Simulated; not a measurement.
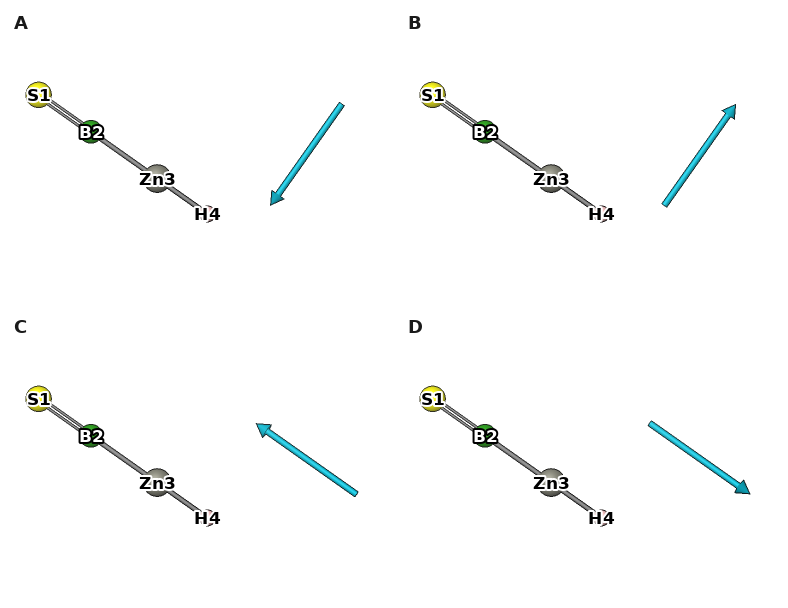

The same molecule four times, each with an arrow. The geometry was computed by an optimisation with PBE0-D4/def2-TZVP. No frequency run is at hand to confirm it as a minimum. Properties computed with RKS PBE0-D4/def2-TZVP.

Which arrow points along the dipole moment, from the negative to the positive end?

Answer. D. The dipole moment is 1.62 D; it points from the side of S1 to the side of H4 (the outermost atoms at the two ends).

Run time: a run of the PBE0-D4/def2-TZVP relaxation behind this (4 atoms in its input) needed 12 s (wall time) on 2 threads of Arm Neoverse V2. The host was shared, and the program was a development build.
